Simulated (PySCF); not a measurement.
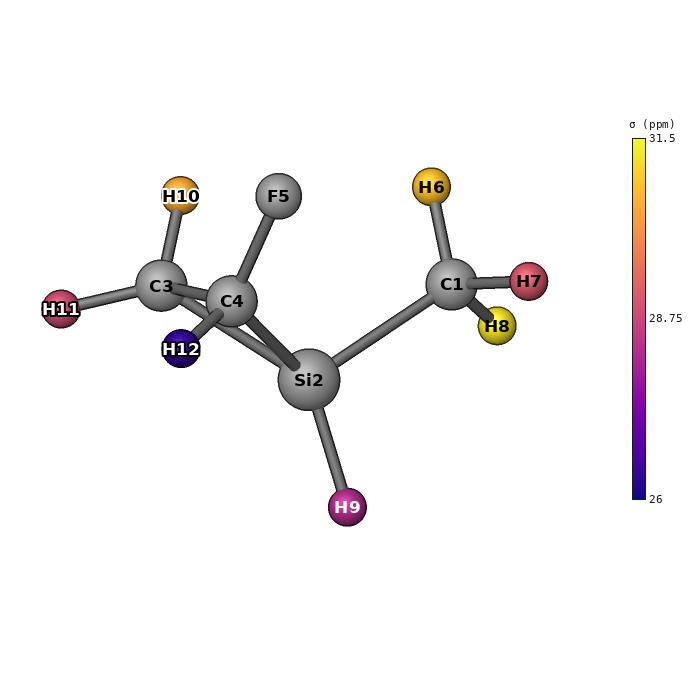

Atoms are coloured by their isotropic NMR shieldings (H only, the others grey). Geometry: a frame of a GFN2-xTB molecular-dynamics simulation, not a minimum. Level of theory: GIAO PBE0/pcSseg-1 NMR shielding, non-relativistic, gas phase (PySCF 2.14.0).

List the isotropic NMR shieldings of the H atoms.

```json
{"atom": "H6", "σ (ppm)": "30.76"}
{"atom": "H7", "σ (ppm)": "29.07"}
{"atom": "H8", "σ (ppm)": "31.26"}
{"atom": "H9", "σ (ppm)": "28.26"}
{"atom": "H10", "σ (ppm)": "30.46"}
{"atom": "H11", "σ (ppm)": "28.89"}
{"atom": "H12", "σ (ppm)": "26.38"}
```

The PBE0/pcSseg-1 NMR shielding run behind this (12 atoms in its input) took 24 s (wall time) on one thread (processor not recorded).
